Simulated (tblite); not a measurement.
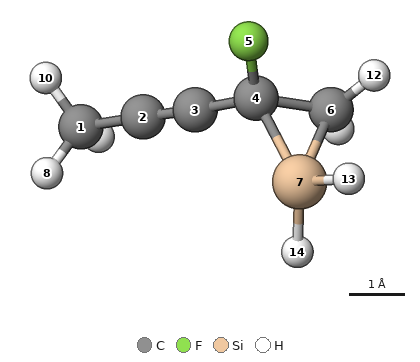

*The input geometry (ball-and-stick view, seen at a tilt; atoms are numbered from 1 in the order of the input).*

**C$_{5}$H$_{7}$FSi: geometry relaxation (part 1 of 3)**

C$_{5}$H$_{7}$FSi, computed with GFN2-xTB geometry optimisation, gas phase (tblite 0.8.0).

It belongs to a series of runs on one base structure; here: constitutional isomer.

**Log**
```
step      E/eV     max force
  0    -560.65423    2.783
  1    -560.77331    1.507
  2    -560.79937    2.916
  3    -560.87051    0.670
  4    -560.90545    0.796
  5    -560.95910    0.939
  6    -560.98245    0.590
  7    -561.00676    0.450
  8    -561.02247    0.545
  9    -561.04047    0.478
 10    -561.05500    0.451
 11    -561.06564    0.273
 12    -561.06993    0.183
 13    -561.07154    0.131
 14    -561.07247    0.082
 15    -561.07311    0.073
 16    -561.07356    0.058
 17    -561.07385    0.043
 18    -561.07404    0.035
 19    -561.07417    0.034
 20    -561.07427    0.036
 21    -561.07437    0.025
 22    -561.07446    0.023
 23    -561.07453    0.025
 24    -561.07460    0.022
 25    -561.07467    0.018
 26    -561.07474    0.017
 27    -561.07478    0.014
 28    -561.07481    0.012
 29    -561.07483    0.011
 30    -561.07485    0.012
 31    -561.07488    0.017
 32    -561.07491    0.019
 33    -561.07494    0.018
 34    -561.07499    0.019
 35    -561.07504    0.017
 36    -561.07507    0.014
 37    -561.07510    0.014
 38    -561.07512    0.012
 39    -561.07516    0.016
 40    -561.07521    0.021
 41    -561.07528    0.026
 42    -561.07534    0.030
 43    -561.07540    0.025
 44    -561.07545    0.019
 45    -561.07549    0.016
 46    -561.07551    0.014
 47    -561.07553    0.012
 48    -561.07554    0.011
 49    -561.07555    0.008
```

**Trajectory as extended XYZ (Å, eV, eV/Å), 50 frames, from step=0 to step=49**
```
14
Properties=species:S:1:pos:R:3:forces:R:3 step=0 energy=-560.65423
C    -2.9756   -0.2665    0.4562   -0.1520   0.1410   0.1390
C    -1.6215    0.0628    0.0408    0.2810   0.0830  -0.1290
C    -0.4868    0.3208   -0.2882   -0.8150   0.0130  -0.1800
C     0.8316    0.6563   -0.7263   -1.4020   0.3300  -0.1830
F     0.9320    1.8192   -1.4556   -0.1990  -0.0090  -0.1530
C     1.7414   -0.4479   -1.1442    0.9650  -0.6880   0.1050
Si    2.1839    0.3519    0.5009    2.1700  -0.8180   1.5380
H    -3.1333   -0.0296    1.5198    0.1650  -0.0600  -0.2810
H    -3.1901   -1.3297    0.3066    0.1610   0.1500  -0.0180
H    -3.7134    0.3117   -0.1208    0.3380  -0.1240   0.0750
H     1.4151   -1.4752   -1.0633   -0.3620   0.2080  -0.4970
H     2.4477   -0.2425   -1.9319   -0.3800  -0.0550  -0.3720
H     3.5133    0.9797    0.3420   -0.6180   0.0690   0.2140
H     2.0550   -0.7113    1.5368   -0.1510   0.7620  -0.2570
14
Properties=species:S:1:pos:R:3:forces:R:3 step=1 energy=-560.77331
C    -2.9777   -0.2645    0.4582    0.1590   0.0410  -0.0210
C    -1.6175    0.0640    0.0389   -1.4270  -0.2990   0.3830
C    -0.4984    0.3209   -0.2908    0.6650   0.3630  -0.6040
C     0.8116    0.6610   -0.7289    0.1050  -0.3620   0.2770
F     0.9292    1.8191   -1.4578   -0.2220  -0.0150  -0.1100
C     1.7552   -0.4577   -1.1427    0.4070   0.2110   0.7510
Si    2.2149    0.3403    0.5229    0.7340  -0.6550   0.0570
H    -3.1309   -0.0305    1.5158    0.1320  -0.0120  -0.0980
H    -3.1878   -1.3276    0.3064    0.1460   0.1270  -0.0150
H    -3.7086    0.3099   -0.1198    0.2160  -0.0300  -0.0020
H     1.4099   -1.4722   -1.0704   -0.3560  -0.0110  -0.4530
H     2.4422   -0.2433   -1.9372   -0.2530  -0.0320  -0.4730
H     3.5045    0.9807    0.3450   -0.1590   0.2670   0.1980
H     2.0529   -0.7005    1.5331   -0.1460   0.4060   0.1110
14
Properties=species:S:1:pos:R:3:forces:R:3 step=2 energy=-560.79937
C    -2.9763   -0.2626    0.4590   -0.3220  -0.1810   0.0750
C    -1.6400    0.0595    0.0445    2.4340   0.6190  -0.7850
C    -0.4939    0.3274   -0.3029   -2.8110  -0.5370   0.5620
C     0.8011    0.6576   -0.7256    1.1030  -0.3330   0.2460
F     0.9235    1.8187   -1.4611   -0.1460  -0.1210  -0.0020
C     1.7708   -0.4601   -1.1287    0.1730   0.3200   0.6060
Si    2.2467    0.3216    0.5373   -0.1510  -0.3540  -0.7350
H    -3.1272   -0.0312    1.5116    0.0490   0.0280   0.1130
H    -3.1838   -1.3241    0.3059    0.0740   0.0240  -0.0110
H    -3.7019    0.3083   -0.1191    0.0310   0.0600  -0.0750
H     1.4005   -1.4706   -1.0827   -0.2570   0.0460  -0.3840
H     2.4345   -0.2443   -1.9487   -0.3020  -0.0360  -0.3080
H     3.4963    0.9859    0.3504    0.3000   0.4810   0.1630
H     2.0490   -0.6867    1.5328   -0.1760  -0.0160   0.5370
14
Properties=species:S:1:pos:R:3:forces:R:3 step=3 energy=-560.87051
C    -2.9776   -0.2634    0.4597   -0.0610  -0.0670  -0.0150
C    -1.6346    0.0616    0.0417    0.0990   0.0540  -0.0580
C    -0.5132    0.3270   -0.3056    0.0400   0.0590  -0.2480
C     0.8091    0.6510   -0.7205    0.3680  -0.0930   0.4270
F     0.9191    1.8174   -1.4628   -0.1190  -0.2890   0.1040
C     1.7795   -0.4562   -1.1139    0.1400  -0.1780  -0.0850
Si    2.2593    0.3086    0.5350   -0.1850  -0.1100  -0.5530
H    -3.1248   -0.0313    1.5108    0.0470   0.0380   0.1460
H    -3.1810   -1.3220    0.3056    0.0570  -0.0610  -0.0200
H    -3.6982    0.3082   -0.1197   -0.0230   0.0860  -0.0940
H     1.3930   -1.4698   -1.0927   -0.1430   0.2280  -0.3240
H     2.4278   -0.2452   -1.9581   -0.3970  -0.0560  -0.0800
H     3.4956    0.9936    0.3547    0.3560   0.5020   0.1650
H     2.0453   -0.6801    1.5384   -0.1800  -0.1130   0.6350
14
Properties=species:S:1:pos:R:3:forces:R:3 step=4 energy=-560.90545
C    -2.9792   -0.2644    0.4600    0.0680   0.0360  -0.0320
C    -1.6330    0.0629    0.0402   -0.4850  -0.0990   0.1340
C    -0.5186    0.3285   -0.3120    0.6950   0.1400  -0.3610
C     0.8152    0.6475   -0.7114    0.1140  -0.0070   0.3370
F     0.9149    1.8119   -1.4619   -0.0620  -0.2850   0.1160
C     1.7871   -0.4594   -1.1097   -0.0290  -0.2240  -0.2900
Si    2.2653    0.3002    0.5278    0.0240  -0.0770  -0.1750
H    -3.1227   -0.0307    1.5124    0.0430   0.0250   0.0950
H    -3.1787   -1.3219    0.3051    0.0370  -0.0960  -0.0220
H    -3.6965    0.3094   -0.1213   -0.0370   0.0690  -0.0740
H     1.3870   -1.4651   -1.1032   -0.1340   0.1200  -0.2770
H     2.4177   -0.2466   -1.9637   -0.3070  -0.0300  -0.1220
H     3.5002    1.0053    0.3597    0.2110   0.4110   0.1830
H     2.0405   -0.6780    1.5509   -0.1390   0.0160   0.4900
14
Properties=species:S:1:pos:R:3:forces:R:3 step=5 energy=-560.95910
C    -2.9810   -0.2647    0.4604    0.1640   0.1110  -0.0600
C    -1.6340    0.0649    0.0380   -0.5110  -0.1310   0.1710
C    -0.5263    0.3325   -0.3315    0.9240   0.0120  -0.1650
C     0.8285    0.6399   -0.6869   -0.1960   0.0610   0.0800
F     0.9044    1.7947   -1.4586    0.1110  -0.1860   0.1170
C     1.8039   -0.4700   -1.1041   -0.4050  -0.1720  -0.5930
Si    2.2892    0.2759    0.5170    0.2820   0.0350   0.4040
H    -3.1166   -0.0295    1.5161    0.0200   0.0040  -0.0060
H    -3.1722   -1.3233    0.3035   -0.0030  -0.0800  -0.0090
H    -3.6922    0.3127   -0.1259   -0.0710   0.0270  -0.0160
H     1.3689   -1.4547   -1.1336   -0.1090  -0.1330  -0.1510
H     2.3895   -0.2500   -1.9826   -0.1100   0.0310  -0.1820
H     3.5104    1.0389    0.3756   -0.0580   0.1990   0.2020
H     2.0270   -0.6678    1.5854   -0.0390   0.2190   0.2080
14
Properties=species:S:1:pos:R:3:forces:R:3 step=6 energy=-560.98245
C    -2.9805   -0.2638    0.4599    0.1520   0.0950  -0.0660
C    -1.6337    0.0660    0.0369   -0.1990  -0.0630   0.0770
C    -0.5250    0.3324   -0.3405    0.5690  -0.1330   0.0810
C     0.8342    0.6364   -0.6742   -0.1630   0.0180  -0.0500
F     0.9011    1.7840   -1.4553    0.1900  -0.0700   0.0920
C     1.8056   -0.4764   -1.1092   -0.4360  -0.0120  -0.3950
Si    2.3044    0.2644    0.5168    0.2300  -0.0010   0.3370
H    -3.1135   -0.0288    1.5178    0.0140  -0.0060  -0.0700
H    -3.1691   -1.3248    0.3026   -0.0090  -0.0160   0.0020
H    -3.6913    0.3147   -0.1284   -0.0580  -0.0060   0.0240
H     1.3582   -1.4520   -1.1507   -0.1110  -0.2430  -0.1000
H     2.3742   -0.2511   -1.9949   -0.0320   0.0620  -0.2120
H     3.5146    1.0583    0.3864   -0.1610   0.0940   0.1980
H     2.0199   -0.6596    1.6056    0.0140   0.2820   0.0830
14
Properties=species:S:1:pos:R:3:forces:R:3 step=7 energy=-561.00676
C    -2.9776   -0.2617    0.4579    0.0840   0.0300  -0.0610
C    -1.6314    0.0673    0.0353    0.1810   0.0220  -0.0460
C    -0.5187    0.3281   -0.3463    0.0260  -0.2690   0.3600
C     0.8397    0.6318   -0.6613   -0.0060  -0.0470  -0.1430
F     0.9016    1.7714   -1.4500    0.2420   0.0920   0.0530
C     1.7994   -0.4822   -1.1198   -0.2840   0.0860  -0.0870
Si    2.3239    0.2510    0.5199    0.0290  -0.0720   0.0140
H    -3.1096   -0.0281    1.5182    0.0170  -0.0080  -0.1270
H    -3.1657   -1.3262    0.3018   -0.0010   0.0790   0.0090
H    -3.6912    0.3167   -0.1305   -0.0190  -0.0400   0.0600
H     1.3439   -1.4542   -1.1720   -0.0800  -0.2350  -0.0480
H     2.3564   -0.2509   -2.0129   -0.0240   0.0720  -0.1490
H     3.5163    1.0819    0.4025   -0.2310  -0.0100   0.1800
H     2.0124   -0.6451    1.6300    0.0650   0.3000  -0.0160
14
Properties=species:S:1:pos:R:3:forces:R:3 step=8 energy=-561.02247
C    -2.9742   -0.2599    0.4555    0.0150  -0.0150  -0.0390
C    -1.6284    0.0681    0.0341    0.2860   0.0450  -0.0820
C    -0.5113    0.3207   -0.3431   -0.2110  -0.2620   0.4290
C     0.8427    0.6286   -0.6563    0.0870  -0.0640  -0.1430
F     0.9069    1.7656   -1.4456    0.2210   0.1710   0.0350
C     1.7896   -0.4845   -1.1292   -0.0730   0.0420   0.0730
Si    2.3340    0.2430    0.5212   -0.1080  -0.1120  -0.2300
H    -3.1072   -0.0278    1.5163    0.0240  -0.0010  -0.1290
H    -3.1639   -1.3257    0.3015    0.0110   0.1100   0.0020
H    -3.6920    0.3172   -0.1306    0.0160  -0.0470   0.0610
H     1.3346   -1.4598   -1.1847   -0.0430  -0.1400  -0.0270
H     2.3456   -0.2495   -2.0254   -0.0630   0.0540  -0.0620
H     3.5134    1.0953    0.4152   -0.2400  -0.0510   0.1560
H     2.0094   -0.6316    1.6442    0.0780   0.2730  -0.0420
14
Properties=species:S:1:pos:R:3:forces:R:3 step=9 energy=-561.04047
C    -2.9693   -0.2578    0.4517   -0.0560  -0.0490  -0.0040
C    -1.6240    0.0685    0.0327    0.2320   0.0320  -0.0710
C    -0.5005    0.3079   -0.3314   -0.2640  -0.1460   0.3620
C     0.8466    0.6243   -0.6539    0.1210  -0.0500  -0.0880
F     0.9181    1.7628   -1.4395    0.1410   0.1930   0.0360
C     1.7760   -0.4876   -1.1411    0.1850  -0.0810   0.1530
Si    2.3421    0.2329    0.5183   -0.2060  -0.1260  -0.4120
H    -3.1041   -0.0275    1.5114    0.0320   0.0160  -0.0780
H    -3.1619   -1.3232    0.3011    0.0220   0.0870  -0.0170
H    -3.6928    0.3168   -0.1295    0.0470  -0.0310   0.0300
H     1.3240   -1.4689   -1.1987    0.0030   0.0040  -0.0140
H     2.3324   -0.2466   -2.0398   -0.1110   0.0150   0.0360
H     3.5047    1.1087    0.4327   -0.2190  -0.0750   0.1140
H     2.0080   -0.6108    1.6590    0.0740   0.2110  -0.0460
14
Properties=species:S:1:pos:R:3:forces:R:3 step=10 energy=-561.05500
C    -2.9655   -0.2565    0.4483   -0.0740  -0.0500   0.0230
C    -1.6202    0.0683    0.0317    0.0820   0.0010  -0.0310
C    -0.4908    0.2953   -0.3157   -0.1350   0.0120   0.2040
C     0.8503    0.6205   -0.6537    0.0800  -0.0280  -0.0220
F     0.9306    1.7639   -1.4333    0.0440   0.1370   0.0570
C     1.7672   -0.4927   -1.1504    0.3000  -0.1560   0.1290
Si    2.3456    0.2227    0.5098   -0.1970  -0.1020  -0.3930
H    -3.1010   -0.0268    1.5058    0.0290   0.0330   0.0030
H    -3.1600   -1.3198    0.3004    0.0200   0.0160  -0.0380
H    -3.6928    0.3159   -0.1281    0.0520   0.0010  -0.0190
H     1.3154   -1.4768   -1.2105    0.0310   0.0910  -0.0090
H     2.3195   -0.2439   -2.0512   -0.1110  -0.0240   0.0720
H     3.4924    1.1181    0.4498   -0.1790  -0.0780   0.0670
H     2.0086   -0.5887    1.6700    0.0580   0.1470  -0.0430
14
Properties=species:S:1:pos:R:3:forces:R:3 step=11 energy=-561.06564
C    -2.9634   -0.2561    0.4459   -0.0450  -0.0280   0.0350
C    -1.6177    0.0677    0.0309   -0.0570  -0.0260   0.0040
C    -0.4832    0.2861   -0.2999    0.0320   0.1390   0.0360
C     0.8534    0.6171   -0.6544    0.0170  -0.0170   0.0230
F     0.9414    1.7674   -1.4272   -0.0370   0.0390   0.0810
C     1.7653   -0.4998   -1.1560    0.2310  -0.1400   0.0370
Si    2.3458    0.2127    0.4975   -0.1030  -0.0500  -0.2010
H    -3.0979   -0.0257    1.5014    0.0180   0.0410   0.0750
H    -3.1581   -1.3171    0.2990    0.0090  -0.0570  -0.0480
H    -3.6918    0.3152   -0.1273    0.0390   0.0320  -0.0600
H     1.3092   -1.4818   -1.2198    0.0410   0.0950  -0.0070
H     2.3076   -0.2421   -2.0591   -0.0590  -0.0510   0.0450
H     3.4785    1.1236    0.4646   -0.1260  -0.0630   0.0220
H     2.0103   -0.5677    1.6772    0.0400   0.0880  -0.0400
14
Properties=species:S:1:pos:R:3:forces:R:3 step=12 energy=-561.06993
C    -2.9634   -0.2564    0.4457   -0.0120  -0.0100   0.0300
C    -1.6173    0.0670    0.0304   -0.0850  -0.0330   0.0140
C    -0.4807    0.2849   -0.2923    0.0830   0.1590  -0.0340
C     0.8545    0.6154   -0.6549   -0.0080  -0.0180   0.0260
F     0.9451    1.7699   -1.4234   -0.0580  -0.0210   0.0850
C     1.7691   -0.5049   -1.1568    0.0810  -0.0700  -0.0410
Si    2.3445    0.2076    0.4894   -0.0200  -0.0070  -0.0200
H    -3.0964   -0.0245    1.5009    0.0070   0.0320   0.0800
H    -3.1572   -1.3169    0.2976    0.0010  -0.0680  -0.0410
H    -3.6905    0.3155   -0.1280    0.0300   0.0360  -0.0630
H     1.3075   -1.4823   -1.2234    0.0330   0.0380  -0.0050
H     2.3022   -0.2424   -2.0615   -0.0010  -0.0530  -0.0080
H     3.4699    1.1239    0.4707   -0.0760  -0.0340   0.0010
H     2.0120   -0.5573    1.6784    0.0260   0.0500  -0.0240
14
Properties=species:S:1:pos:R:3:forces:R:3 step=13 energy=-561.07154
C    -2.9640   -0.2569    0.4464    0.0040  -0.0030   0.0190
C    -1.6176    0.0665    0.0302   -0.0490  -0.0280   0.0120
C    -0.4806    0.2877   -0.2906    0.0460   0.1190  -0.0310
C     0.8550    0.6145   -0.6547   -0.0080  -0.0200   0.0140
F     0.9447    1.7705   -1.4209   -0.0440  -0.0270   0.0710
C     1.7727   -0.5075   -1.1566   -0.0170  -0.0090  -0.0610
Si    2.3439    0.2056    0.4864    0.0080   0.0090   0.0500
H    -3.0958   -0.0235    1.5023    0.0010   0.0180   0.0480
H    -3.1569   -1.3180    0.2964   -0.0010  -0.0400  -0.0260
H    -3.6894    0.3162   -0.1294    0.0310   0.0220  -0.0430
H     1.3077   -1.4815   -1.2245    0.0210  -0.0150  -0.0030
H     2.3008   -0.2436   -2.0623    0.0320  -0.0440  -0.0420
H     3.4660    1.1231    0.4723   -0.0410  -0.0090  -0.0060
H     2.0129   -0.5535    1.6779    0.0170   0.0270  -0.0030
14
Properties=species:S:1:pos:R:3:forces:R:3 step=14 energy=-561.07247
C    -2.9645   -0.2573    0.4472    0.0110   0.0000   0.0080
C    -1.6178    0.0659    0.0300   -0.0010  -0.0190   0.0070
C    -0.4810    0.2914   -0.2903   -0.0140   0.0640  -0.0070
C     0.8555    0.6134   -0.6539   -0.0070  -0.0170   0.0020
F     0.9433    1.7701   -1.4182   -0.0210  -0.0090   0.0500
C     1.7746   -0.5090   -1.1574   -0.0600   0.0290  -0.0480
Si    2.3439    0.2044    0.4856    0.0070   0.0090   0.0530
H    -3.0954   -0.0227    1.5040   -0.0020   0.0030   0.0090
H    -3.1566   -1.3193    0.2952   -0.0020  -0.0030  -0.0100
H    -3.6880    0.3170   -0.1311    0.0350   0.0050  -0.0190
H     1.3080   -1.4812   -1.2255    0.0140  -0.0450  -0.0010
H     2.3003   -0.2451   -2.0638    0.0440  -0.0350  -0.0520
H     3.4633    1.1230    0.4731   -0.0160   0.0100  -0.0080
H     2.0136   -0.5510    1.6781    0.0110   0.0090   0.0150
14
Properties=species:S:1:pos:R:3:forces:R:3 step=15 energy=-561.07311
C    -2.9645   -0.2575    0.4478    0.0110   0.0000  -0.0010
C    -1.6178    0.0652    0.0299    0.0290  -0.0120   0.0070
C    -0.4814    0.2949   -0.2900   -0.0540   0.0170   0.0130
C     0.8559    0.6122   -0.6532   -0.0110  -0.0070  -0.0060
F     0.9423    1.7696   -1.4152    0.0000   0.0180   0.0280
C     1.7747   -0.5097   -1.1591   -0.0580   0.0370  -0.0230
Si    2.3442    0.2033    0.4855   -0.0030  -0.0010   0.0220
H    -3.0950   -0.0220    1.5052   -0.0050  -0.0080  -0.0210
H    -3.1564   -1.3203    0.2942   -0.0020   0.0240   0.0030
H    -3.6864    0.3176   -0.1326    0.0350  -0.0060   0.0000
H     1.3081   -1.4820   -1.2267    0.0120  -0.0470   0.0010
H     2.3003   -0.2469   -2.0662    0.0370  -0.0290  -0.0400
H     3.4610    1.1236    0.4740    0.0010   0.0210  -0.0110
H     2.0142   -0.5485    1.6791    0.0070  -0.0060   0.0280
14
Properties=species:S:1:pos:R:3:forces:R:3 step=16 energy=-561.07356
C    -2.9642   -0.2577    0.4481    0.0080  -0.0010  -0.0050
C    -1.6175    0.0643    0.0301    0.0300  -0.0090   0.0120
C    -0.4818    0.2975   -0.2892   -0.0550  -0.0110   0.0150
C     0.8560    0.6112   -0.6527   -0.0160   0.0070  -0.0080
F     0.9419    1.7697   -1.4122    0.0120   0.0360   0.0110
C     1.7734   -0.5098   -1.1612   -0.0300   0.0220  -0.0010
Si    2.3441    0.2024    0.4855   -0.0110  -0.0110  -0.0120
H    -3.0948   -0.0216    1.5057   -0.0070  -0.0130  -0.0310
H    -3.1562   -1.3204    0.2935   -0.0030   0.0310   0.0100
H    -3.6846    0.3180   -0.1337    0.0300  -0.0080   0.0060
H     1.3084   -1.4835   -1.2277    0.0120  -0.0280   0.0020
H     2.3007   -0.2487   -2.0687    0.0180  -0.0250  -0.0170
H     3.4591    1.1246    0.4748    0.0070   0.0240  -0.0130
H     2.0148   -0.5464    1.6806    0.0050  -0.0150   0.0320
```

Timing: the GFN2-xTB geometry optimisation behind this (14 atoms in its input) took 0.28 s (wall time) on one thread of Arm Neoverse V1, with a peak memory of 0.18 GiB. The host was shared with other jobs.
